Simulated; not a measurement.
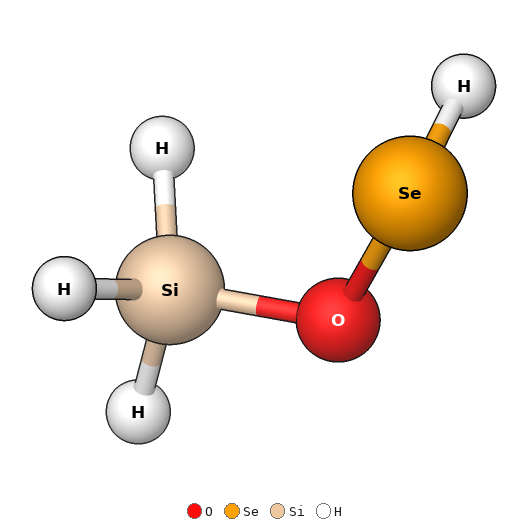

Computed geometry: PBE0-D4/def2-TZVP optimisation. No frequency run is at hand to confirm it as a minimum. Method: RKS PBE0-D4/def2-TZVPP.

> What is the LUMO energy (Kohn–Sham orbital)?

−1.57 eV.

> What is the HOMO energy (Kohn–Sham orbital)?

−6.91 eV.

> What is the dispersion correction?

−11.4 kJ/mol.

Time and hardware: the PBE0-D4/def2-TZVPP run behind this (7 atoms in its input) needed 3.1 s of wall time on 2 threads of Arm Neoverse V2. The host was shared with other jobs. The program was a development build.
